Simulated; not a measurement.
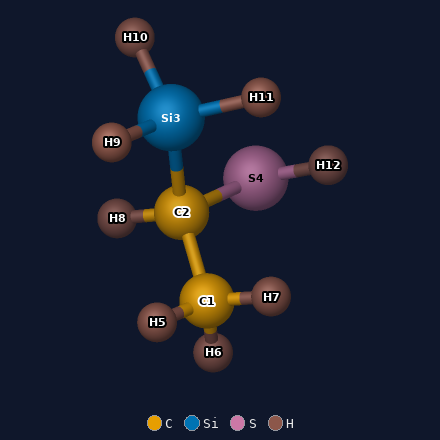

The system is C₂H₈SSi (SMILES CC([SiH3])S) with the probe H2O; the picture shows it without the atoms that are moved over the map. The probe is moved over a plane parallel to the molecule's main plane, 3.17 Å above it. The first coordinate is: x of the probe's H atom; the second: y of the probe's H atom. Nothing is relaxed (molecule and probe rigid, the probe upright with H nearest the plane). Grid: 17 × 15 points. Points are written as (first, second). Energies: meV, counted from the lowest grid point. Computed with RKS PBE0-D4/def2-SVP.

Range: x of the probe's H atom from −4.16 to 4.16 Å; y of the probe's H atom from −3.64 to 3.64 Å.

Q: Predict the map.

A: The lowest grid point is at (−0.52 Å, 1.56 Å). There is a further well near (−0.52 Å, −1.56 Å) (25 meV above the lowest at that grid point). The highest grid point, (0.00 Å, 0.00 Å), lies 102 meV above the lowest. On the interpolated surface the easiest way out of the lowest well to the well at (−0.52 Å, −1.56 Å) passes a barrier of about 35 meV. Fitted over the points near the minimum, the curvatures are about 0.022 and 0.06 eV/Å² along the soft and the stiff direction.

```csv
"y of the probe's H atom ↓, x of the probe's H atom →",−3.64,−2.60,−1.56,−0.52,0.52,1.56,2.60,3.64
3.64,63,55,47,45,49,55,63,72
3.12,59,48,37,32,36,44,55,68
2.60,56,42,27,17,22,32,47,63
2.08,53,39,19,4,9,22,39,59
1.56,53,37,15,0,7,19,36,56
1.04,54,38,18,12,22,28,40,54
0.52,57,41,26,42,58,41,44,53
0.00,62,46,33,71,91,47,44,52
−0.52,68,52,35,60,78,43,43,52
−1.04,74,60,36,34,47,39,44,55
−1.56,79,69,43,25,34,42,51,60
−2.08,82,76,55,34,39,52,59,65
−2.60,84,80,67,51,53,62,67,70
−3.12,86,83,76,66,66,70,72,74
−3.64,87,85,81,75,74,75,76,77
```

The table holds every second grid line.

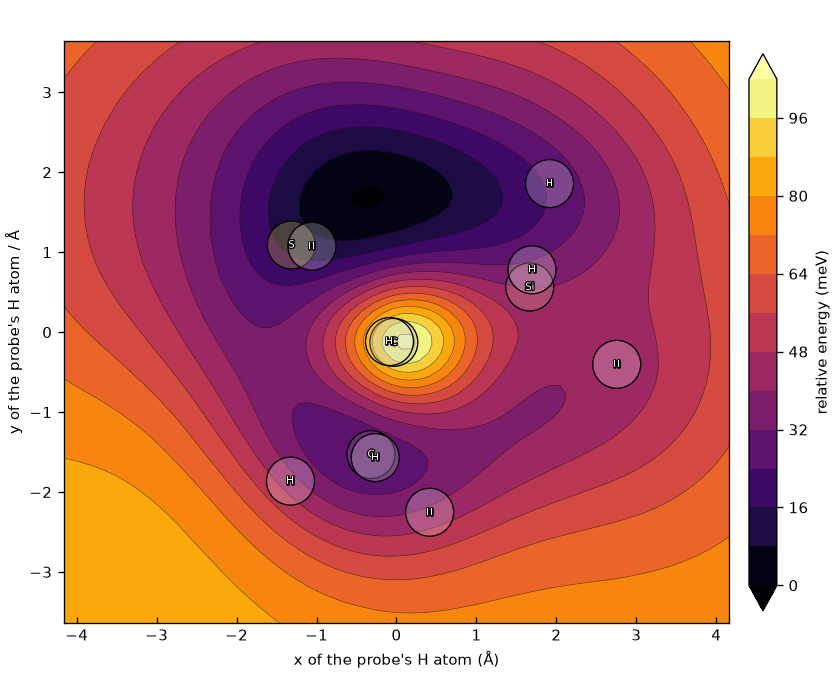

In the figure: filled contours, labelled circles for the molecule's atoms, projected on the plane, one colour for all values above the top of the scale. Between grid points the surface is interpolated.

The whole map (255 points run) took 51 min on 1 thread of Arm Neoverse N1, on a shared host.
